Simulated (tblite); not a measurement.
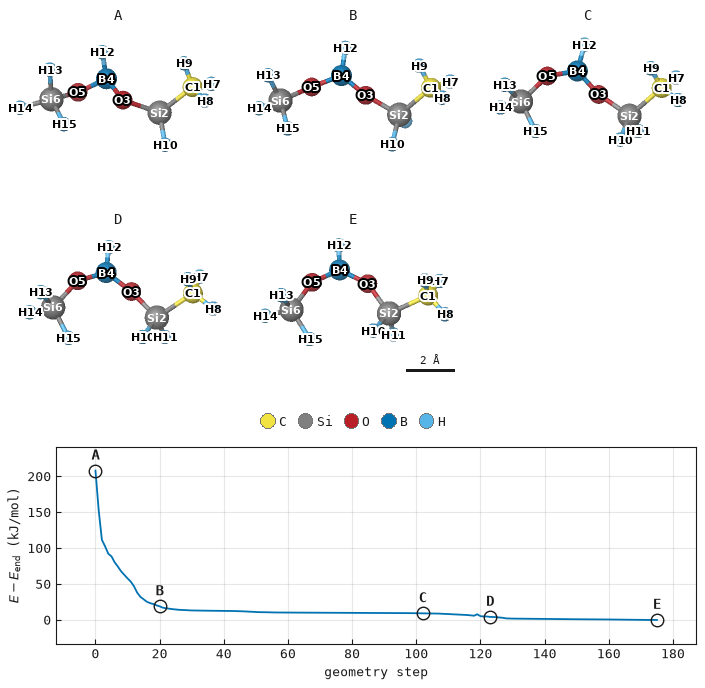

Frames of a relaxation of CH$_{9}$BO$_{2}$Si$_{2}$, marked on the history of the run. The picture is a ball-and-stick view, seen face on.

The calculation used tblite 0.8.0, GFN2-xTB geometry optimisation, gas phase. 

What happens along the run?

The energy falls by 208.0 kJ/mol in 175 geometry steps. The atom that moves furthest after the best rigid fit is H10 (1.49 Å). By element the largest moves are H 1.49 Å, O 1.38 Å, B 0.61 Å, Si 0.42 Å, C 0.20 Å. Near-neighbour distances that change, for instance: B4–Si6 2.536 → 2.860 Å, B4–O5 1.462 → 1.330 Å, O5–Si6 1.718 → 1.613 Å, Si2–O3 1.720 → 1.620 Å. Bond angles that change, for instance: B4–O5–Si6 105.5° → 152.5°, Si2–O3–B4 113.0° → 150.1°, O3–Si2–H11 113.9° → 105.3°. Among other motions, groups turn about Si2–O3 by about 120°, C1–Si2 by about 80°, O5–Si6 by about 55°. From step 0 to 20: O and H atoms move most (0.80 Å), energy −189.0 kJ/mol. From step 20 to 102: H15 moves most (0.63 Å), energy −9.73 kJ/mol. From step 102 to 123: H9 moves most (0.57 Å), energy −4.97 kJ/mol. From step 123 to 175: O3 moves most (0.33 Å), energy −4.24 kJ/mol.

A run of the GFN2-xTB geometry optimisation behind this (15 atoms in its input) took 1.7 s (wall time) on one thread of Arm Neoverse N1, with a peak memory of 0.18 GiB. The host was shared with other jobs.
